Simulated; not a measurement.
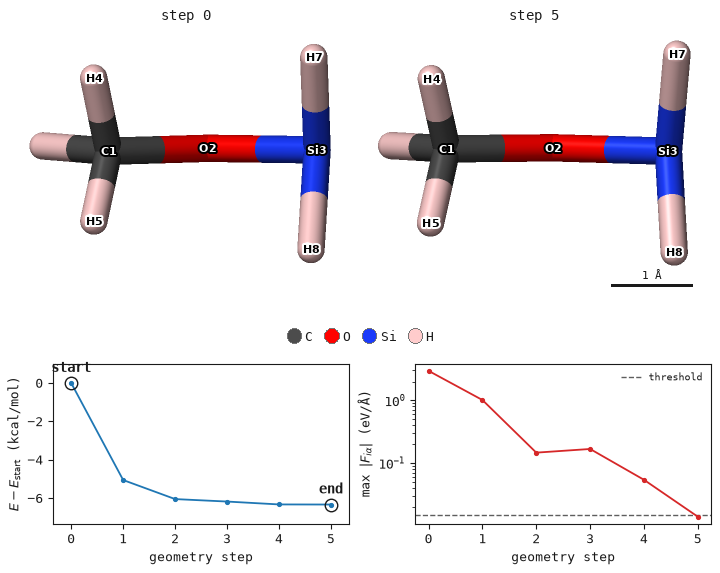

First and last geometry of a relaxation of CH$_{5}$OSi (multiplicity 2), with the history of the run. The picture is a stick view, seen at a tilt.

The run was meant to prepare an end point of a later path (inversion) calculation, from a guessed geometry; whether the relaxed structure still is that end point isn't judged here.

Method: UKS B3LYP/def2-SVPD. Settings: collinear spin; force threshold 0.015 eV/Å; at most 40 steps.

**Read the history and describe the run.**

It converged. After 5 geometry steps the energy has fallen by 6.33 kcal/mol. Largest force component: 3 eV/Å at the start, 0.014 eV/Å at the end. The largest moves after the best rigid fit, 0.19 Å, are those of H atoms. By element the largest moves are H 0.19 Å, O 0.14 Å, C 0.13 Å, Si 0.08 Å. Near-neighbour distances that change, for instance: C–H 1.164 → 1.099 Å, C–H 1.042 → 1.103 Å, C–H 1.141 → 1.103 Å, H–Si 1.538 → 1.501 Å. Among the angles between lasting bonds that change: C–O–Si 116.7° → 127.8°, H–Si–H 103.7° → 109.9°, O–C–H 115.3° → 111.3°.

| step | E − E(0), kcal/mol | largest force component, eV/Å |
| --- | --- | --- |
| 0 | 0.00 | 2.9586 |
| 1 | -5.06 | 1.0142 |
| 2 | -6.05 | 0.1468 |
| 3 | -6.18 | 0.1679 |
| 4 | -6.33 | 0.0542 |
| 5 | -6.33 | 0.0140 |

The B3LYP/def2-SVPD relaxation behind this (8 atoms in its input) needed 19 s of wall time on 2 threads of Arm Neoverse V1, with a peak memory of 0.22 GiB. Command: `dft run input.yaml --threads 2 --pin off --max-ram 3072MiB --backend cpu --events-out ev --progress --plain --runs-dir out`. The host was shared with other jobs. The program was a development build.
